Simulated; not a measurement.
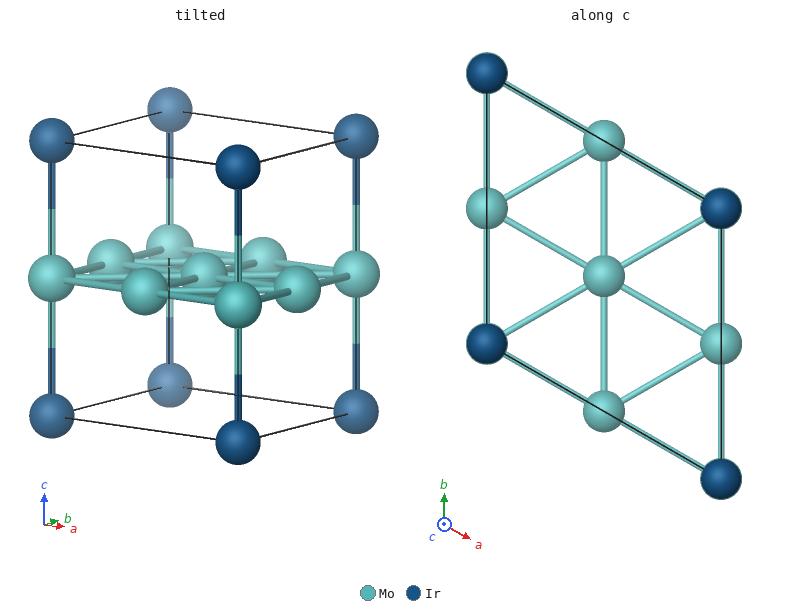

The figure gives a ball-and-stick picture of the atoms, viewed slightly off an axis and along the c axis. The lines enclose the conventional unit cell; boundary atoms appear with their images. Cell: a = 5.23 Å, b = 5.23 Å, c = 4.72 Å, α = 90.00°, β = 90.00°, γ = 120.00°.

Provenance: a random cell made by a generator, so it need not be a real form of the compound. Earlier steps of the study, as a rule a relaxation of our own, may have changed the cell and positions, so they can lie some per cent off the listed ones. It was run through an electronic-structure code as a DFT input.

### Summary of the structure:

The stoichiometry is Mo$_{4}$Ir. Its lattice is primitive hexagonal, its space group P6/mmm (No. 191). In the cell are 4 Mo, 1 Ir, which makes 1 formula unit. Around each Ir lie two Mo in a linear arrangement at about 2.4 Å. Mo takes two kinds of site: 3g with six Mo at about 2.6 Å; 1b with six Mo and two Ir (about 2.6 Å to Mo, 2.4 Å to Ir). The bonds build a three-dimensional framework.

Computed with DFT PBE, scalar-relativistic, plane waves, PAW. Settings: plane waves to 420 eV, the zone sampled with 12×12×8 points, Gaussian smearing of 0.1 eV, no spin polarisation.

### Does it come out as a metal, or with a gap?

A metal: bands cross the Fermi level.

### List the Bader charges.

Mo +0.08 to +0.22 e; Ir -0.73 e.

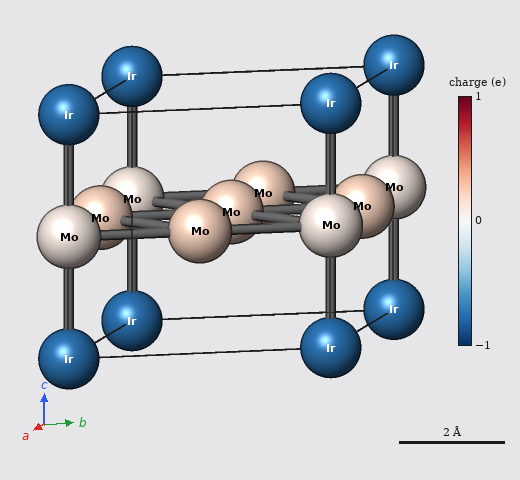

The atoms coloured by those charges. The run's cell of 5 atoms is drawn.

### Are forces and stress small enough to call this relaxed?

Yes. All forces vanish to within 0.01 eV/Å. The pressure is 0.0 GPa, close to zero.

Time and hardware: the PBE single point behind this (5 atoms in its input) took 93 s on one thread of Intel Xeon at 2.6 GHz (Ice Lake), with a peak memory of 0.85 GiB. The command was `dft run input.yaml --threads 1 --pin off --max-ram 2560MiB --backend cpu --events-out ev --progress --plain --runs-dir out`. The host was shared with other jobs. The program was a development build.
